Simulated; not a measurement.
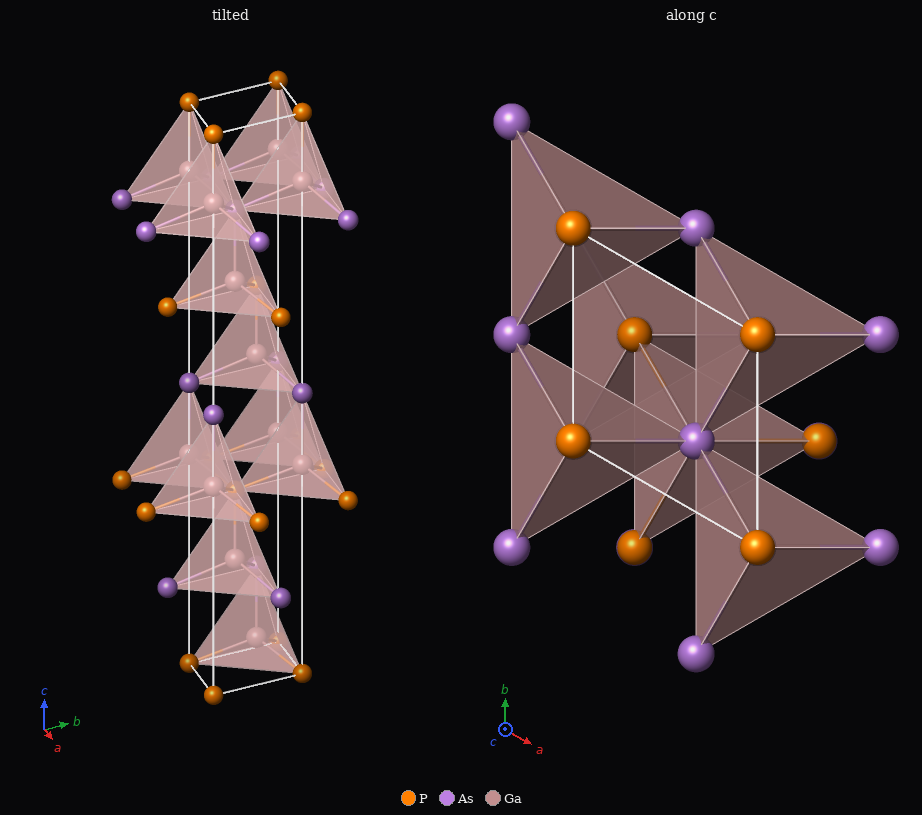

The crystal in a polyhedral representation, seen slightly off an axis and along the c axis. The conventional unit cell is outlined; an atom on or near a face, edge or corner is repeated at each equivalent position. A few atoms beyond the faces are included.

Ga2AsP, space group R3m (No. 160), a = 3.93 Å, b = 3.93 Å, c = 19.26 Å, α = 90.00°, β = 90.00°, γ = 120.00°.

The calculation used an electronic-structure code, difference of finished runs, DFT, PBE with spin-orbit coupling, plane waves, PAW, with a 420 eV plane-wave basis.

What is the electronic character?

A semiconductor at this level, with a gap of 0.91 eV.

The initial geometry was a structure type filled with these elements by a generator (whether the compound takes this form wasn't checked). Earlier steps of the study may have refined or changed the cell and positions. It was run through an electronic-structure code as a DFT input.
